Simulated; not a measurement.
# MoSi2As4 monolayer in a perpendicular field

Wanted: the out-of-plane response of the MoSi2As4 monolayer. A positive field points along +c.

Calculated with an electronic-structure code; plane-wave DFT, PBE-D3(BJ), built-in PAW (set soft_1); PAW set soft_1.

## Step 1: The starting structure

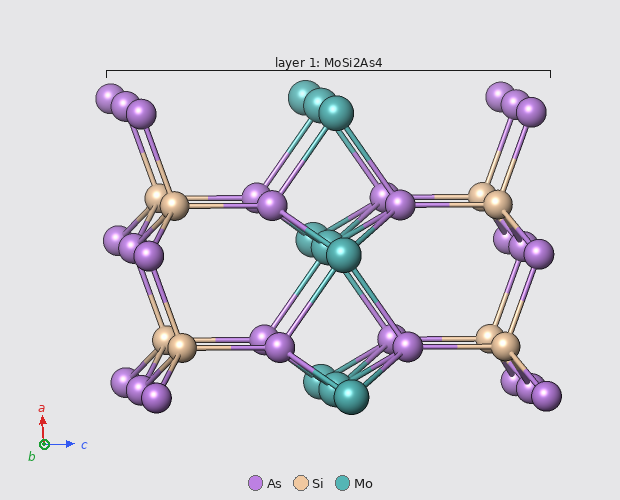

Start, viewed from the side, with the c axis across the page; arsenic purple, silicon light orange, molybdenum teal. 2×2×1 cells are drawn. Bonds to atoms that aren't drawn are left out. Some periodic images of atoms are drawn too.

The cell holds 7 atoms: 4 As, 2 Si and 1 Mo. Cell: a = 3.630 Å, b = 3.630 Å, c = 48.810 Å, α = 90.0°, β = 90.0°, γ = 120.0°. Vacuum lies along c.

## Step 2: Relaxing the slab

The starting cell is a guess, so the in-plane lattice and the atoms are relaxed first, with the slab cut off from its images along the normal.

The input, input.yaml:

```yaml
crystal:
  lattice:
    - [3.63, 0.0, 0.0]
    - [-1.815, 3.1436722157, 0.0]
    - [0.0, 0.0, 48.8102614466]
  atoms:
    - { symbol: As, position: [0.0, 0.0, 0.4087255304] }
    - { symbol: Si, position: [0.3333333333, 0.6666666667, 0.4243364103] }
    - { symbol: As, position: [0.3333333333, 0.6666666667, 0.4700235247] }
    - { symbol: Mo, position: [0.0, 0.0, 0.5] }
    - { symbol: As, position: [0.3333333333, 0.6666666667, 0.5299764753] }
    - { symbol: Si, position: [0.3333333333, 0.6666666667, 0.5756635897] }
    - { symbol: As, position: [0.0, 0.0, 0.5912744696] }
  periodic: [true, true, false]
kpoints:
  mp_grid: { grid: [12, 12, 1] }
hamiltonian:
  xc: pbe
  dispersion: d3bj
  pseudopotentials: { kind: paw, paw: { folder: soft_1 } }
scf:
  occupations: { method: fermi_dirac, width: 0.05 }
  convergence: { dr2_threshold: 1.0e-09 }
relax:
  f_tol: 0.004
  max_steps: 90
  cell: {}
output:
  write_potential: true
  write_density: true
  volumetric_format: npy
```

Launch:

```sh
$ dft run input.yaml --threads 4 --pin off --max-ram 6144MiB --backend cpu --events-out ev --progress --plain --runs-dir out
```

Numbers of over 12 decimals in the logs are rounded to 6 here.

Log:

```text
Warning: relax.cell: scf.convergence.dr2_threshold = 1e-9 eV is looser than the 1.95750542045e-10 eV advised for a relaxation that steers and ends on the stress (1e-10 eV for each atom of the cell: 7, times the square of relax.cell.stress_2d_tol = 0.05 N/m over 18.9 Å (the atoms' height at the walk's start and 5 Å past either face), 2.644e-2 GPa, over a crystal's default 0.05). What an SCF threshold leaves in a stress goes as its square root, and in the free energy as the threshold itself, and one threshold admits the most on a small cell: [figures from the program's tests cut] Set scf.convergence.dr2_threshold to 1.95750542045e-10 eV or tighter. [rest of the remark cut]
Engine: dft, aarch64-unknown-linux-gnu
Pseudopotentials: kind: paw
Pseudopotential: As, paw, valence charge 15, recommended cutoff 420 eV (normal), soft_1/As.paw
Pseudopotential: Si, paw, valence charge 4, recommended cutoff 420 eV (normal), soft_1/Si.paw
Pseudopotential: Mo, paw, valence charge 14, recommended cutoff 420 eV (normal), soft_1/Mo.paw
Functional definition: PBE
  parameter kappa = 0.804
  parameter beta = 0.066725
  exchange = pbe_x(kappa = kappa, mu = beta*pi^2/3)
  correlation = pbe_c(beta = beta)
Crystal: 7 atoms, lattice volume = 557.000 Å³
Basis set: ecut = 420 eV, 10735 PW (Γ), exchange–correlation on 50×50×720 points (8 copies of the dense FFT grid, shifted against one another)
Bands: 50, of which v1, the nominal top of the filled ones, is band 41 counted from 1 (40 counted from 0)
Symmetry: 12 space group operations
Space group: P-6m2 (ITA 187), of the structure as read, at distance tolerance 8.2e-5 Å
k-points: 19 of 144 (time reversal used)
Non-local potential: As, projectors of the file, l = 0: 2, l = 1: 2, l = 2: 3, l = 3: 1
Non-local potential: Si, projectors of the file, l = 0: 2, l = 1: 2, l = 2: 1
Non-local potential: Mo, projectors of the file, l = 0: 3, l = 1: 2, l = 2: 2, l = 3: 1
PAW form: soft (Blöchl's): semilocal exchange-correlation on the pseudo side does not see the compensation charge
PAW one-centre angular grid: As, 590 points (default); XC on 64 Gauss nodes
PAW one-centre angular grid: Si, 110 points (default); XC on 64 Gauss nodes
PAW one-centre angular grid: Mo, 590 points (default); XC on 64 Gauss nodes
Initial density: superposition of atomic densities (neutral atoms: chi_scale 0, normalization atom)
Initial wavefunctions: pseudopotential atomic-orbital guess
Functional: x = pbe(κ = 0.804, μ = 0.219515), c = pbe(β = 0.066725)
SCF iter   1: F=—  HF=-25655.567925 eV  |F-HF|=—  |Δ(HF+E_count)|=         —  Δρ=2.90e-2  dr2=6.16e0  ethr=3.10e-3  ⟨swp⟩=15.4  Hψ=5779  notcnv=0
preconditioner: auto → Resta (q_TF=auto, 1.983 Å⁻¹)  ε∞=2.1  [insulator: Δε(μ)=0.593 eV  Ē_g=8.782 eV  σ=0.050 eV  W_gap=0.99  n_scr=30 (ndim 8)  ℏωp=9.2 eV  f_vac=0.733  D(μ)=0.01/eV (n_scr^D=0)  ε∞_Penn≈2.1  vacuum switching on, ρ_ref=5.6e-3 e/Å³]
SCF iter   2: F=—  HF=-25654.950779 eV  |F-HF|=—  |Δ(HF+E_count)|=   6.17e-1  Δρ=2.06e-2  dr2=6.73e0  ethr=3.10e-3  ⟨swp⟩=4.2  Hψ=2528  notcnv=0  defer=41
preconditioner: auto → LDOS  [insulator: Δε(μ)=0.204 eV  Ē_g=8.399 eV  σ=0.050 eV  W_gap=0.74  n_scr=30 (ndim 8)  ℏωp=9.2 eV  f_vac=0.735  D(μ)=0.85/eV (n_scr^D=8)  ε∞_Penn≈2.2  β→1.0]
SCF iter   3: F=—  HF=-25654.297359 eV  |F-HF|=—  |Δ(HF+E_count)|=   6.53e-1  Δρ=7.74e-3  dr2=8.79e-1  ethr=3.10e-3  ⟨swp⟩=4.2  Hψ=1810  notcnv=0  defer=42
SCF iter   4: F=—  HF=-25654.208861 eV  |F-HF|=—  |Δ(HF+E_count)|=   8.85e-2  Δρ=3.06e-3  dr2=1.06e-1  ethr=1.07e-3  ⟨swp⟩=4.1  Hψ=1829  notcnv=0  defer=41
SCF iter   5: F=—  HF=-25654.183554 eV  |F-HF|=—  |Δ(HF+E_count)|=   2.53e-2  Δρ=7.52e-4  dr2=1.36e-2  ethr=1.29e-4  ⟨swp⟩=3.8  Hψ=1779  notcnv=0  defer=41
SCF iter   6: F=—  HF=-25654.181542 eV  |F-HF|=—  |Δ(HF+E_count)|=   2.01e-3  Δρ=3.39e-4  dr2=3.93e-4  ethr=1.65e-5  ⟨swp⟩=3.0  Hψ=1555  notcnv=0  defer=41
SCF iter   7: F=—  HF=-25654.181760 eV  |F-HF|=—  |Δ(HF+E_count)|=   2.18e-4  Δρ=9.40e-5  dr2=4.68e-5  ethr=4.80e-7  ⟨swp⟩=4.3  Hψ=2479  notcnv=0  defer=41
SCF iter   8: F=—  HF=-25654.181722 eV  |F-HF|=—  |Δ(HF+E_count)|=   3.84e-5  Δρ=2.44e-5  dr2=4.34e-6  ethr=5.70e-8  ⟨swp⟩=2.3  Hψ=1723  notcnv=0  defer=41
SCF iter   9: F=—  HF=-25654.181754 eV  |F-HF|=—  |Δ(HF+E_count)|=   3.22e-5  Δρ=4.37e-6  dr2=1.30e-7  ethr=5.29e-9  ⟨swp⟩=3.3  Hψ=1700  notcnv=0  defer=41
SCF iter  10: F=—  HF=-25654.181754 eV  |F-HF|=—  |Δ(HF+E_count)|=   1.30e-7  Δρ=1.25e-6  dr2=8.55e-9  ethr=1.59e-10  ⟨swp⟩=3.8  Hψ=1967  notcnv=0  defer=41
SCF iter  11: F=-25654.181754 eV  HF=-25654.181754 eV  |F-HF|=4.08e-9  |Δ(HF+E_count)|=   1.69e-8  Δρ=3.17e-7  dr2=5.44e-10  ethr=1.22e-12  ⟨swp⟩=13.2  Hψ=7632  notcnv=0
SCF 1 converged in 11 iterations: F = -25654.181754 eV  dr2 = 5.44e-10
  greatest PAW one-centre occupation: 0.999 electrons in one spin orbital (limit 2), on the As atom at site 4 (counted from 0), in its partial waves of l = 2
relax step   1: F+E_penalty+E_count = -25654.18175391 eV  Δ(F+E_penalty+E_count) = +0.000e0 eV  max|allowed force component| = 3.140e0 eV/Å  Δτ_max = 0.0000 Å  P = +4.812 N/m  Ω = 557.000 Å³  fix = [c, alpha, beta]  reactions: c +0.000 N/m  (11 SCF iters, accepted)
Crystal: 7 atoms, lattice volume = 553.347 Å³
Basis set: ecut = 420 eV, 10699 PW (Γ), exchange–correlation on 50×50×720 points (8 copies of the dense FFT grid, shifted against one another)
Initial density: handed on by an earlier stage of this run
Initial wavefunctions: those handed on with the density
iter 1 solved again at ethr=2.13e-4 eV; its pass at ethr=3.10e-3 eV (dr2=1.75e-1 eV) is discarded
SCF iter   1: F=—  HF=-25655.225457 eV  |F-HF|=—  |Δ(HF+E_count)|=         —  Δρ=5.24e-3  dr2=1.79e-1  ethr=2.13e-4  ⟨swp⟩=3.5  Hψ=5873  notcnv=0
preconditioner: auto → Resta (q_TF=auto, 1.985 Å⁻¹)  ε∞=2.2  [insulator: Δε(μ)=0.400 eV  Ē_g=8.329 eV  σ=0.050 eV  W_gap=0.96  n_scr=30 (ndim 8)  ℏωp=9.2 eV  f_vac=0.730  D(μ)=0.04/eV (n_scr^D=0)  ε∞_Penn≈2.2  vacuum switching on, ρ_ref=5.0e-3 e/Å³]
SCF iter   2: F=—  HF=-25655.199133 eV  |F-HF|=—  |Δ(HF+E_count)|=   2.63e-2  Δρ=2.58e-3  dr2=6.81e-2  ethr=2.13e-4  ⟨swp⟩=5.3  Hψ=1867  notcnv=0
preconditioner: auto → LDOS  [insulator: Δε(μ)=0.321 eV  Ē_g=8.353 eV  σ=0.050 eV  W_gap=0.91  n_scr=30 (ndim 8)  ℏωp=9.2 eV  f_vac=0.730  D(μ)=0.07/eV (n_scr^D=2)  ε∞_Penn≈2.2  β→1.0]
SCF iter   3: F=—  HF=-25655.215000 eV  |F-HF|=—  |Δ(HF+E_count)|=   1.59e-2  Δρ=1.80e-3  dr2=2.14e-1  ethr=8.30e-5  ⟨swp⟩=5.4  Hψ=2516  notcnv=0  defer=47  recentre
[...]
SCF iter  10: F=—  HF=-25655.521044 eV  |F-HF|=—  |Δ(HF+E_count)|=   8.42e-9  Δρ=6.21e-7  dr2=9.39e-9  ethr=1.69e-10  ⟨swp⟩=3.1  Hψ=1415  notcnv=0  defer=52
SCF iter  11: F=-25655.521044 eV  HF=-25655.521044 eV  |F-HF|=7.28e-12  |Δ(HF+E_count)|=  1.49e-10  Δρ=1.46e-7  dr2=1.24e-10  ethr=1.22e-12  ⟨swp⟩=10.6  Hψ=8151  notcnv=0
SCF 3 converged in 11 iterations: F = -25655.521044 eV  dr2 = 1.24e-10
relax step   3: F+E_penalty+E_count = -25655.52104442 eV  Δ(F+E_penalty+E_count) = -3.304e-1 eV  max|allowed force component| = 4.897e-1 eV/Å  Δτ_max = 0.1947 Å  P = -1.326 N/m  Ω = 545.791 Å³  energy of the carried Pulay correction = +4.279e-4 eV  fix = [c, alpha, beta]  reactions: c -0.000 N/m  (11 SCF iters, accepted)
[...]
relax step   4: F+E_penalty+E_count = -25655.59182253 eV  Δ(F+E_penalty+E_count) = -7.078e-2 eV  max|allowed force component| = 1.475e-1 eV/Å  Δτ_max = 0.1155 Å  P = -0.155 N/m  Ω = 535.641 Å³  energy of the carried Pulay correction = +8.230e-4 eV  fix = [c, alpha, beta]  reactions: c -0.000 N/m  (10 SCF iters, accepted)
[...]
relax step   5: F+E_penalty+E_count = -25655.59308000 eV  Δ(F+E_penalty+E_count) = -1.257e-3 eV  max|allowed force component| = 3.936e-2 eV/Å  Δτ_max = 0.0084 Å  P = +0.012 N/m  Ω = 535.125 Å³  energy of the carried Pulay correction = +8.433e-4 eV  fix = [c, alpha, beta]  reactions: c +0.000 N/m  (9 SCF iters, accepted)
[...]
relax step   6: F+E_penalty+E_count = -25655.59315203 eV  Δ(F+E_penalty+E_count) = -7.203e-5 eV  max|allowed force component| = 3.982e-3 eV/Å  Δτ_max = 0.0018 Å  P = -0.031 N/m  Ω = 535.528 Å³  energy of the carried Pulay correction = +8.274e-4 eV  fix = [c, alpha, beta]  reactions: c -0.000 N/m  (7 SCF iters, accepted)
[...]
relax step   7: F+E_penalty+E_count = -25655.59243474 eV  Δ(F+E_penalty+E_count) = +7.173e-4 eV  max|allowed force component| = 4.155e-3 eV/Å  Δτ_max = 0.0000 Å  P = -0.038 N/m  Ω = 535.528 Å³  fix = [c, alpha, beta]  reactions: c -0.000 N/m  stress off target by 3.79e-2 N/m on what of the cell is left free  SCF on the basis re-selected at this cell (its energy is not comparable with the rows above)  (7 SCF iters)
[...]
relax step   8: F+E_penalty+E_count = -25655.59243572 eV  Δ(F+E_penalty+E_count) = -9.750e-7 eV  max|allowed force component| = 7.742e-4 eV/Å  Δτ_max = 0.0003 Å  P = -0.050 N/m  Ω = 535.528 Å³  fix = [c, alpha, beta]  reactions: c -0.000 N/m  (6 SCF iters, accepted)
iter 1 solved again at ethr=3.09e-6 eV; its pass at ethr=3.10e-3 eV (dr2=2.53e-3 eV) is discarded
SCF iter   1: F=—  HF=-25655.592469 eV  |F-HF|=—  |Δ(HF+E_count)|=         —  Δρ=3.62e-6  dr2=5.01e-8  ethr=3.09e-6  ⟨swp⟩=5.5  Hψ=8835  notcnv=0
eigensolver tolerance schedule: the retry pair's looser diagonalisation over-reported the residual by 50507.34 of it (diagonalisation noise at an unbounded share of the residual, at the tolerance the schedule requests for it); recorded, not acted on — ethr = c·dr2/N_el stays at c = 1.0e-1
SCF iter   2: F=—  HF=-25655.592436 eV  |F-HF|=—  |Δ(HF+E_count)|=   3.34e-5  Δρ=1.96e-6  dr2=4.73e-8  ethr=6.11e-11  ⟨swp⟩=6.8  Hψ=4081  notcnv=0
SCF iter   3: F=—  HF=-25655.592436 eV  |F-HF|=—  |Δ(HF+E_count)|=   5.63e-9  Δρ=1.36e-6  dr2=8.95e-9  ethr=5.77e-11  ⟨swp⟩=2.0  Hψ=1022  notcnv=0
SCF iter   4: F=—  HF=-25655.592436 eV  |F-HF|=—  |Δ(HF+E_count)|=  6.66e-10  Δρ=1.04e-6  dr2=4.55e-9  ethr=1.09e-11  ⟨swp⟩=2.3  Hψ=1215  notcnv=0
SCF iter   5: F=—  HF=-25655.592436 eV  |F-HF|=—  |Δ(HF+E_count)|=  6.98e-10  Δρ=7.08e-7  dr2=1.99e-9  ethr=5.54e-12  ⟨swp⟩=1.8  Hψ=1090  notcnv=0
SCF iter   6: F=-25655.592436 eV  HF=-25655.592436 eV  |F-HF|=3.57e-10  |Δ(HF+E_count)|=  4.73e-10  Δρ=2.88e-7  dr2=2.93e-10  ethr=1.22e-12  ⟨swp⟩=16.3  Hψ=7298  notcnv=0
SCF 9 converged in 6 iterations: F = -25655.592436 eV  dr2 = 2.93e-10
relax step   9: F+E_penalty+E_count = -25655.59243572 eV  Δ(F+E_penalty+E_count) = -2.656e-10 eV  max|allowed force component| = 7.774e-4 eV/Å  Δτ_max = 0.0000 Å  P = -0.050 N/m  Ω = 535.528 Å³  fix = [c, alpha, beta]  reactions: c -0.000 N/m  stress off target by 4.96e-2 N/m on what of the cell is left free  SCF on the basis re-selected at this cell (its energy is not comparable with the rows above)  (6 SCF iters)
basis re-selected at this cell: Δ(F+E_penalty+E_count) = -2.656e-10 eV, ΔP = -0.000 N/m vs the last step (what re-selecting the basis moved, of the pressure what is left beyond the Pulay correction that the steps carried, after the strain that the cell walked since its last selection, with what the two solves' SCF thresholds leave and, on support functions, any second-order correction that the steps lacked; it is no  [...]
SCF converged after 6 iterations
Free energy (F): -25655.592436 eV
Harris-Foulkes:  -25655.592436 eV  (|F-HF|=3.57e-10)
Internal energy: -25655.592425 eV  (E = F + TS)
E sigma→0 (E₀):  -25655.592431 eV
Entropy (-TS):   -0.000010 eV (-0.001 meV/atom)
Fermi energy:    -4.541927 eV
--- Per-component energies (eV) ---
  E_band       = -2312.752366
  E_kinetic    = 895.808418
  E_local      = -470068.978233  (includes V_loc(G=0)·N_el)
  E_nonlocal   = -1377.078897
  E_hartree    = 234731.130101
  E_xc         = -571.587166
  E_vxc        = -611.330897  (∫ρ·V_xc dr)
  E_paw        = -12289.669928  (= ΣΔE_a)
  E_vpaw       = -613.429547  (= ΣTr[D̂ρ^β])
  E_aug_tail   = 0.000088  (compensation charges beyond the density's cutoff)
  E_ewald      = 223027.334730
  E_disp       = -2.551540  (pairwise vdW)
  E_smearing   = -0.000010  (= −TS)
  E_closure    = 0.000000  (closes the sum)
  Σ components = -25655.592436   (vs F -25655.592436, Δ=0.00e0)
--- Forces (eV/Å), atoms counted from 1 ---
  atom   1  As     0.00000000     0.00000000     0.00063808
  atom   2  Si     0.00000000    -0.00000000    -0.00077736
  atom   3  As     0.00000000     0.00000000     0.00064011
  atom   4  Mo     0.00000000     0.00000000     0.00000000
  atom   5  As     0.00000000     0.00000000    -0.00064011
  atom   6  Si     0.00000000    -0.00000000     0.00077736
  atom   7  As     0.00000000     0.00000000    -0.00063808
  max |Σ_I F_I| component: 2.80e-17 eV/Å
--- 2D stress c σ (N/m, compression-positive) ---
       -0.049587       0.000000       0.000000
        0.000000      -0.049587       0.000000
        0.000000       0.000000       0.000000
  P = ½ c Tr σ = -0.0496 N/m
--- Band table (eV; the first three rows and the last of 19) ---
  k-point 0: bands = [... 37 lower, -5.3291, -5.2775, -5.2775, -5.1358, -2.0964, -2.0964, -1.9887, -1.9692, ... 5 higher]
  k-point 1: bands = [... 37 lower, -5.6764, -5.5358, -5.4710, -5.1267, -2.4392, -2.3098, -1.9309, -1.8237, ... 5 higher]
  k-point 2: bands = [... 37 lower, -5.9781, -5.8899, -5.8326, -5.2800, -2.9092, -2.8912, -2.0146, -1.7936, ... 5 higher]
  k-point 18: bands = [... 37 lower, -7.5830, -6.5252, -5.7994, -4.9553, -4.1123, -3.7786, -3.3617, -2.8033, ... 5 higher]
  the weakly bound empty levels are not read free of the cell's end (no_gap_told)
--- Relaxed structure (7 steps of the walk, 7 accepted, 2 SCFs on fresh bases) ---
  F+E_penalty+E_count = -25655.59243572 eV   max|allowed force component| = 7.774e-4 eV/Å   (the final SCF, on the basis selected at the relaxed cell)
  cell:  # Å, volume = 535.5280 Å³
    - [3.559346, 0, 0.0]
    - [-1.779673, 3.082484, 0.0]
    - [0.0, 0.0, 48.8102614466]
  atoms:
    - { symbol: As, position: [1.057355261855499e-17, -5.1357255561990634e-17, 0.398120] }
    - { symbol: Si, position: [0.333333, 0.666667, 0.421279] }
    - { symbol: As, position: [0.333333, 0.666667, 0.469255] }
    - { symbol: Mo, position: [1.0573552618554996e-17, -5.1357255561990634e-17, 0.500000] }
    - { symbol: As, position: [0.333333, 0.666667, 0.530745] }
    - { symbol: Si, position: [0.333333, 0.666667, 0.578721] }
    - { symbol: As, position: [1.057355261855499e-17, -5.1357255561990634e-17, 0.601880] }
```

It took 1.9 min on 4 threads of Arm Neoverse V2, shared host; peak memory 1.2 GiB.

The steps of the relaxation:

| step | energy less that of the first step (eV) | largest force component (eV/Å) | volume (Å³) |
| --- | --- | --- | --- |
| 1 | 0.0000 | 3.1401 | 557.00 |
| 2 | -1.0089 | 1.4149 | 553.35 |
| 3 | -1.3393 | 0.4897 | 545.79 |
| 4 | -1.4101 | 0.1475 | 535.64 |
| 5 | -1.4113 | 0.0394 | 535.12 |
| 6 | -1.4114 | 0.0040 | 535.53 |
| 7* | -1.4107 | 0.0042 | 535.53 |
| 8 | -1.4107 | 0.0008 | 535.53 |
| 9* | -1.4107 | 0.0008 | 535.53 |

Relaxation steps marked * repeat the geometry before them on a plane-wave basis chosen anew for their cell, so energy and pressure can jump there.

Forces are held to the 12 operations that the run works with; a distortion that breaks them can't arise in this run.

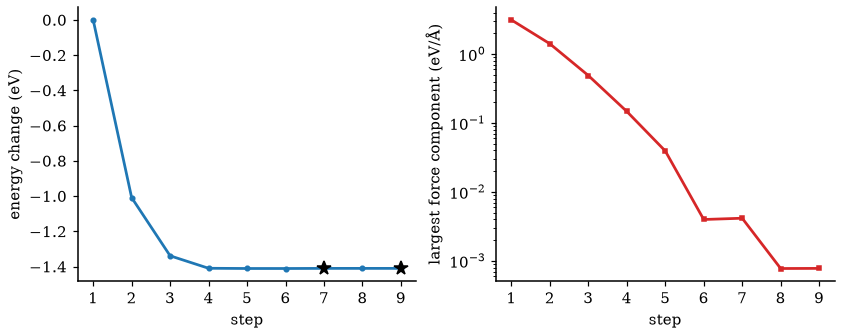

Energy and largest force along the relaxation. Stars mark steps on a basis chosen anew.

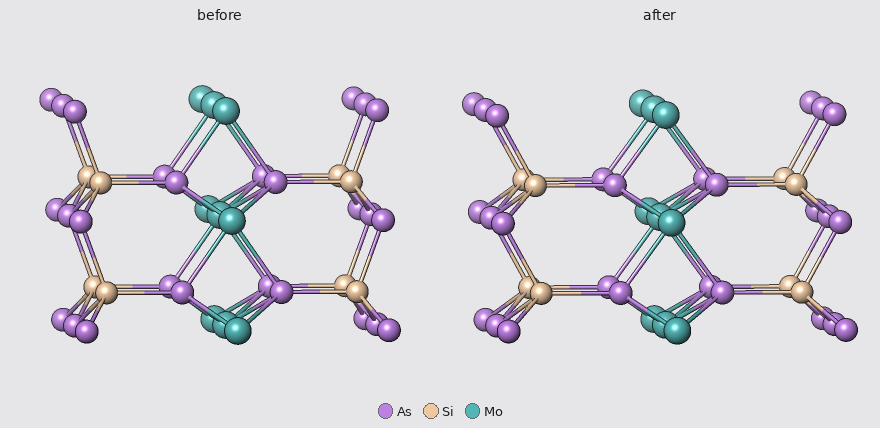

Before and after, at one scale. Bonds to atoms that aren't drawn are left out.

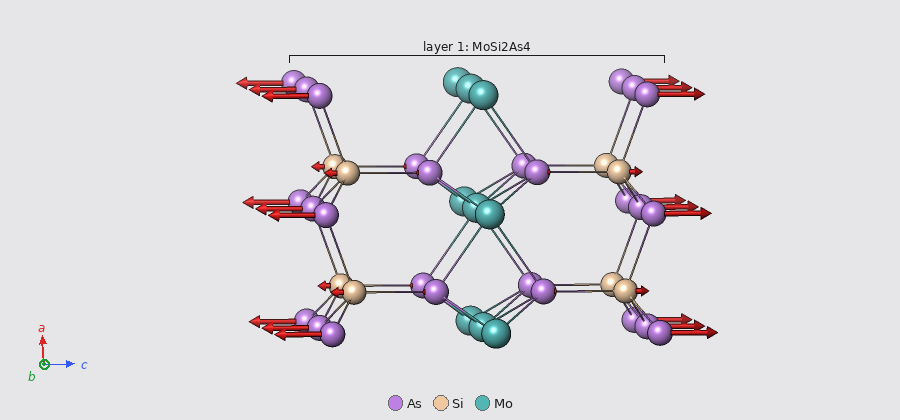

Displacements in the relaxation, exaggerated, measured against the changing cell; the longest in the cell stands for 0.52 Å. Bonds to atoms that aren't drawn are left out. 2×2×1 cells are drawn. Some periodic images of atoms are drawn too.

```csv
cell as run,before,after,change
a (Å),3.630,3.559,-1.9 %
b (Å),3.630,3.559,-1.9 %
```

The atoms that moved most (Å, along periodic axes as changes of fractional coordinates times the final cell, across vacuum about the mean position):

```csv
atom,dx,dy,dz,length
As1,0.000,0.000,-0.518,0.518
As7,0.000,0.000,0.518,0.518
Si2,0.000,0.000,-0.149,0.149
Si6,0.000,0.000,0.149,0.149
As3,0.000,0.000,-0.038,0.038
As5,0.000,0.000,0.038,0.038
```

The lattice constant a goes from 3.630 to 3.559 Å.

[end of part 1 of 2]

[Logs are printed without paths, hosts, clocks, repeated set-up lines and the standing remarks that a program may print on its own settings, such as how far it seeks lower states.]

[Hosts, paths, dates, database ids (printed as entryN), source tags and the programs' standing remarks are cut or masked in the printed files.]

[Maps of the electrostatic potential energy from the program leave out the sawtooth potential of an applied field or a dipole correction, so their vacuum need not be flat; planar profiles and work functions include it.]
